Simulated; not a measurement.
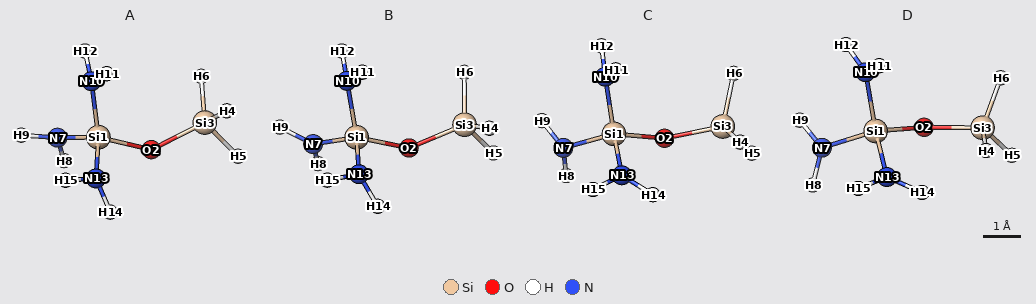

4 geometries from one relaxation of Si2N3H9O, in shuffled order. A ball-and-stick model, seen face on.

The run prepares the start of a later molecular dynamics calculation, from a guessed geometry.

Computed with RKS B3LYP/6-31G* in the program. Settings: no spin polarisation; force threshold 0.02 eV/Å; at most 40 steps.

**Put them in the order of the run, from the start to the converged end.**

D, C, B, A. They are steps 0, 4, 10, 21, at +27.3 kcal/mol, +2.79 kcal/mol, +1.27 kcal/mol relative to the last. H8 moves most after the best rigid fit: 1.28 Å. By element the largest moves are H 1.28 Å, O 0.80 Å, N 0.46 Å, Si 0.28 Å. Near-neighbour distances that change, for instance: Si1–N10 1.819 → 1.715 Å, Si1–N13 1.819 → 1.730 Å, N10–H11 1.060 → 1.011 Å, O2–Si3 1.680 → 1.650 Å. Among the angles between lasting bonds that change: N7–Si1–N13 109.5° → 122.9°, Si1–O2–Si3 125.0° → 136.3°, H14–N13–H15 120.0° → 110.9°. Among other motions, groups turn about Si1–O2 by about 70°, O2–Si3 by about 35°. After 19 accepted moves (21 points after the start) the energy has fallen by 27.3 kcal/mol. Largest force component: 2.1 eV/Å at the start, 0.012 eV/Å at the end. The line search rejected the trial steps at points 5, 14 of the run, counted from 0.

Cost: the B3LYP/6-31G* relaxation behind this (15 atoms in its input) needed 1.8 min of wall time on 2 threads of Arm Neoverse V2, with a peak memory of 0.3 GiB. The command was `dft run input.yaml --threads 2 --pin off --max-ram 3072MiB --backend cpu --events-out ev --progress --plain --runs-dir out`. The host was shared, so the time is rough. The program was a development build.
